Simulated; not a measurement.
# The crystal structure of PN

PN (space group Pmmn, No. 59), with a = 3.379 Å, b = 3.399 Å and c = 3.772 Å. Cell and atoms were relaxed with PBEsol.

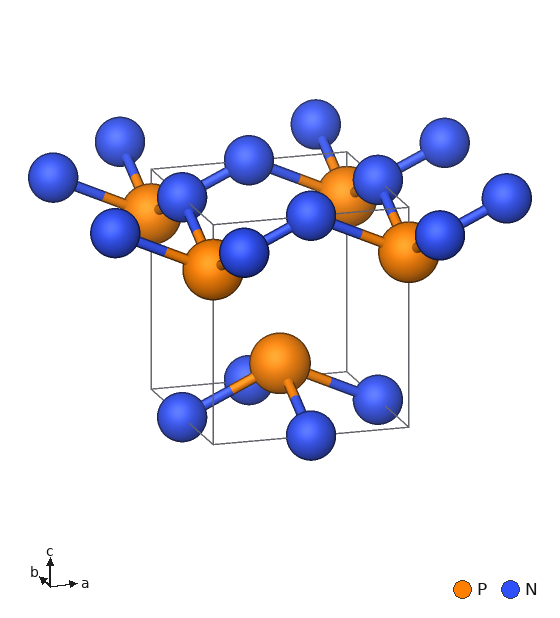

Thin lines mark the conventional cell. Atoms beyond the cell are drawn where they complete the neighbours of those inside.

Around each P lie four N, 1.86 Å away. Each N is bound to four P. The bonds drawn link the atoms into layers; none run from one layer to the next.

With 2 formula units in a cell of 43.3 Å³ the density is 3.45 g/cm³. This arrangement was built for the calculation; it isn't taken from a measured crystal.

The run (cell relaxation, PBEsol, PN, 4 atoms, k-mesh 10×10×8, cutoff 420 eV) took 63 s on 4 threads of Arm Neoverse V1, shared host.
